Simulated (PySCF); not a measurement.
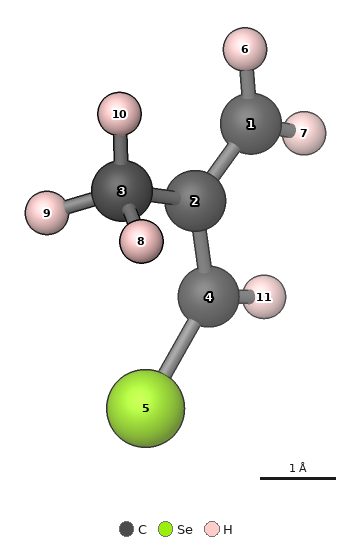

Fig. 1: The structure as given in the input (ball-and-stick view, seen at a tilt; atoms are numbered from 1 in the order of the input). Bond lengths as drawn: C–C 1.35 to 1.50 Å, C–H 1.09 to 1.10 Å and C–Se 1.76 Å.

**Excited-state calculation of C4H6Se**

System: C4H6Se, SMILES C=C(C)C=[Se].
Method: TDDFT CAM-B3LYP/def2-SVPD, vertical, IEF-PCM dimethylsulfoxide (non-equilibrium linear response), core orbitals frozen in the response (PySCF 2.14.0).

The geometry comes from this level: PBE0-D3(BJ)/def2-SVP. It belongs to a series of runs on one base structure; here: solvent dimethylsulfoxide.

The input:
```
{"job": {"kind": "uv", "xc": "CAM-B3LYP", "basis": "def2-SVPD", "solvent": "dimethylsulfoxide", "nstates": 6, "ntriplets": 0}, "charge": 0, "multiplicity": 1}
C     -0.250498     1.320392     0.359678
C      0.030494     0.047885     0.001116
C     -1.034714    -0.963718    -0.285212
C      1.430660    -0.325804    -0.101177
Se     2.065322    -1.910217    -0.548245
H     -1.280108     1.675477     0.456591
H      0.549293     2.037679     0.564383
H     -0.944167    -1.822825     0.397401
H     -0.919110    -1.369450    -1.301827
H     -2.037110    -0.527137    -0.182691
H      2.140739     0.481181     0.128050
```

The first line tells a small driver script what to run in PySCF; the rest is the geometry in Å.

Launch command:
```bash
OMP_NUM_THREADS=1 python <driver script> task.json out
```

Output:
```
coarse grid: 42888 points
cycle   1  E = -2557.1499266068  dE = -3.773e-01  |g| = 2.985e-01  |ddm| = 5.496e+00
cycle   2  E = -2557.1505895999  dE = -6.630e-04  |g| = 3.332e-01  |ddm| = 1.235e+00
cycle   3  E = -2557.1797612732  dE = -2.917e-02  |g| = 6.143e-02  |ddm| = 5.680e-01
cycle   4  E = -2557.1805195670  dE = -7.583e-04  |g| = 1.815e-02  |ddm| = 1.226e-01
cycle   5  E = -2557.1806073300  dE = -8.776e-05  |g| = 8.072e-03  |ddm| = 5.616e-02
cycle   6  E = -2557.1806271379  dE = -1.981e-05  |g| = 1.753e-03  |ddm| = 1.575e-02
cycle   7  E = -2557.1806297296  dE = -2.592e-06  |g| = 1.220e-03  |ddm| = 8.299e-03
final grid: 90144 points
cycle   8  E = -2557.1806139949  dE = -3.805e-07  |g| = 1.076e-03  |ddm| = 5.743e-03
cycle   9  E = -2557.1806139932  dE =  1.703e-09  |g| = 1.369e-03  |ddm| = 3.319e-03
cycle  10  E = -2557.1806143812  dE = -3.879e-07  |g| = 1.335e-04  |ddm| = 1.728e-03
cycle  11  E = -2557.1806143941  dE = -1.291e-08  |g| = 9.657e-05  |ddm| = 5.780e-04
cycle  12  E = -2557.1806143998  dE = -5.711e-09  |g| = 2.449e-05  |ddm| = 4.973e-04
cycle  13  E = -2557.1806143999  dE = -1.710e-10  |g| = 3.940e-06  |ddm| = 5.108e-05
```

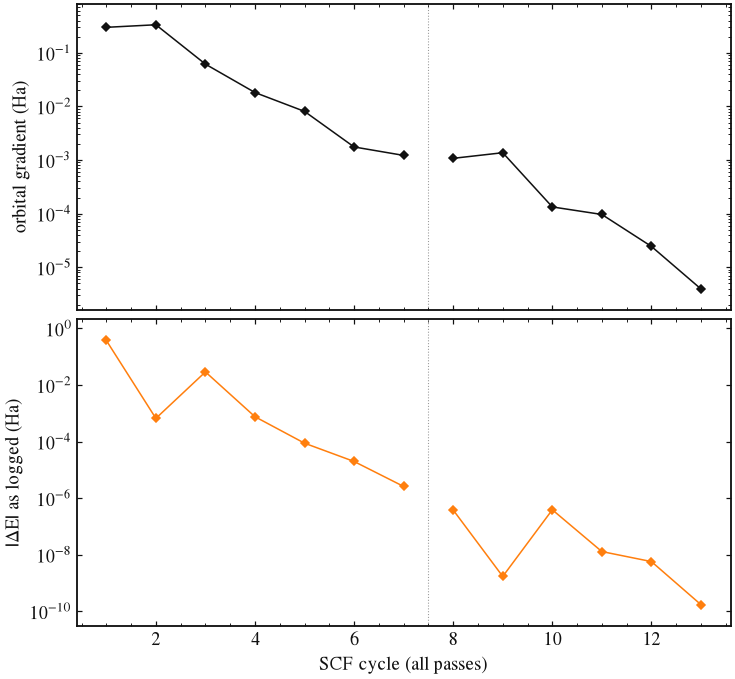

Fig. 2: Convergence of the self-consistent field: orbital gradient and size of the energy change against the SCF cycle. The dotted line marks the change from a coarse to the final integration grid. The first 7 cycles use a coarse grid, the final grid takes over at cycle 8, and the field converges after 13 cycles in all.

```
converged SCF energy = -2557.1806143999

Static polarisability (au): isotropic 130.224, principal 78.374 102.258 210.041

Singlet excitations
state   eV       nm        f      main configurations
  1   2.0546    603.4   0.00003   H->L 0.98
  2   4.1319    300.1   0.60922   H-1->L 0.97
  3   5.6780    218.4   0.00680   H-3->L 0.96
  4   5.8254    212.8   0.05625   H->L+1 0.41, H->L+2 0.33, H-2->L 0.21
  5   5.8642    211.4   0.01477   H-2->L 0.73, H->L+1 0.21
  6   5.9551    208.2   0.07306   H->L+2 0.55, H->L+1 0.25, H->L+6 0.08
```

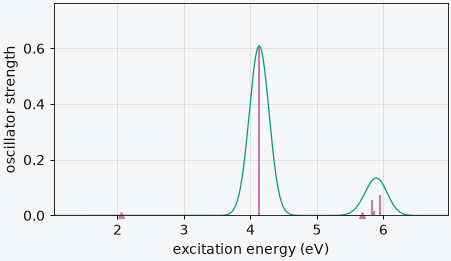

Fig. 3: Computed excitations as sticks (degenerate states added up, dark ones marked on the axis), with a Gaussian envelope of 0.35 eV full width at half maximum, scaled to the tallest. Of the 6 states the lowest lies at 2.05 eV (f = 0.000); the strongest line is at 4.13 eV, or 300 nm (f = 0.609).

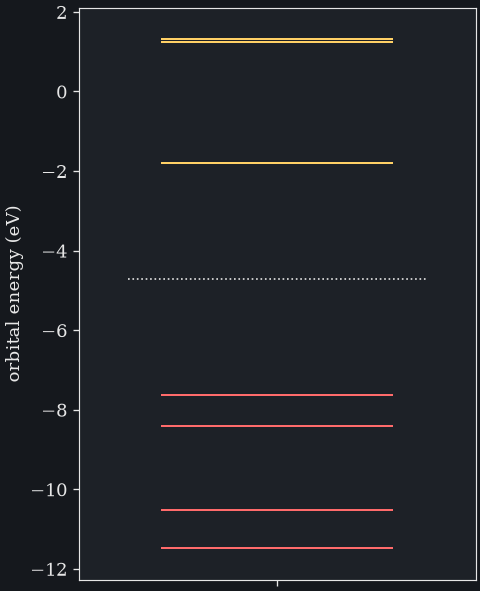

Fig. 4: Orbital energies near the frontier; the dotted line parts filled from empty levels, and levels within 0.02 eV of each other stand side by side. Highest filled −7.64 eV, lowest empty −1.81 eV, 5.83 eV apart.

Summary:

```tsv
quantity	value
outcome	converged
total energy	−2557.180614 hartree
HOMO	−7.64 eV
LUMO	−1.81 eV
dipole moment	4.37 D
mean polarisability	130.22 a.u.
lowest excitation	2.05 eV
hardware	1 CPU thread, shared host
wall time	15 s
peak memory	0.83 GiB
```

Notes:

Spin–orbit coupling is left out, which matters for the heavy atoms.

Hardware used: one thread of AMD EPYC 7B13. The machine was shared with other jobs.
